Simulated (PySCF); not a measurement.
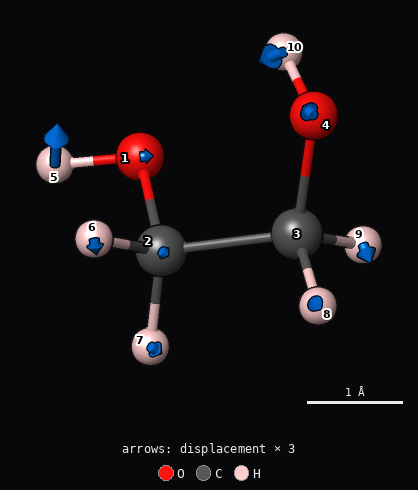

This is a relaxation of C₂H₆O₂. The starting structure is drawn; blue arrows show the displacements, 3 times their true length. The two geometries are superimposed by the best rigid fit.

A ball-and-stick model, seen at a tilt.

The start comes from GFN2-xTB.

The calculation used PySCF, PBE0-D3(BJ)/def2-SVP geometry optimisation, gas phase. 

**Atoms of which element are displaced furthest, and by how much?**

Hydrogen: up to 0.21 Å, against 0.08 Å for oxygen.

**What happened in the run?**

The energy falls by 0.79 kcal/mol in 9 geometry steps. The largest force component goes from 0.74 to 0.0073 eV/Å. H5 moves most after the best rigid fit: 0.21 Å. By element the largest moves are H 0.21 Å, O 0.08 Å, C 0.04 Å. Among the contacts that change: C2–C3 1.530 → 1.512 Å, C3–H8 1.092 → 1.102 Å, C2–H6 1.098 → 1.107 Å, O1–C2 1.415 → 1.409 Å.

Cost: the PBE0-D3(BJ)/def2-SVP geometry optimisation behind this (10 atoms in its input) took 18 s on one thread (processor not recorded).
